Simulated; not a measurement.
# Work function of C/Rh(111)

A slab of C/Rh(111) between vacuum on both sides (PBE, 6 × 6 k-points in the plane). The curve is the electrostatic potential energy of an electron, averaged over planes parallel to the surface; zero is the Fermi level.

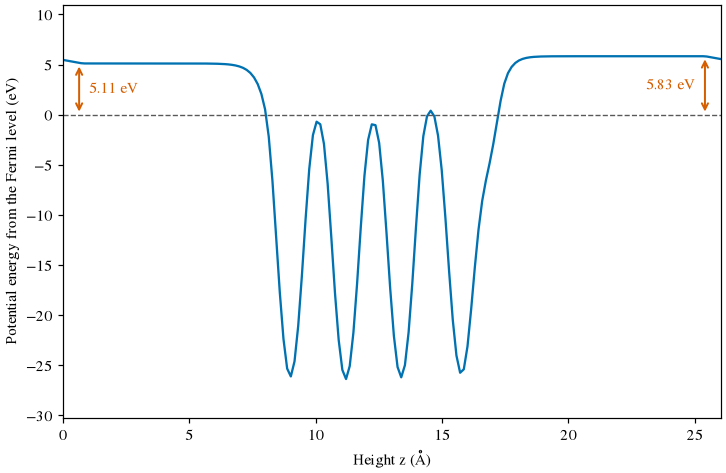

Away from the slab the potential is flat, and its height above the Fermi level is the work function: 5.83 eV on the upper face and 5.11 eV on the lower one. The difference of 0.72 eV is the step that the slab's dipole makes between its two sides. The kink at the cell's edge is the counter-step of the dipole correction. There is one C atom to 12.5 Å² of surface. C sits on the upper face alone, in fcc hollows; whether it would rather sit elsewhere isn't told here. The lower face is bare. Near the atoms the curve depends on how their cores are smoothed; only its flat parts count here. With so few layers the work function can still change by about a tenth of an eV as the slab grows.

Unless a measurement is named, the values are calculated.

Cost of the run (relaxation of atoms and DOS, PBE, Rh8C, 18 atoms, k-mesh 6×6×1, cutoff 420 eV): 5.6 min of wall time on 4 threads of Arm Neoverse V1, shared host.
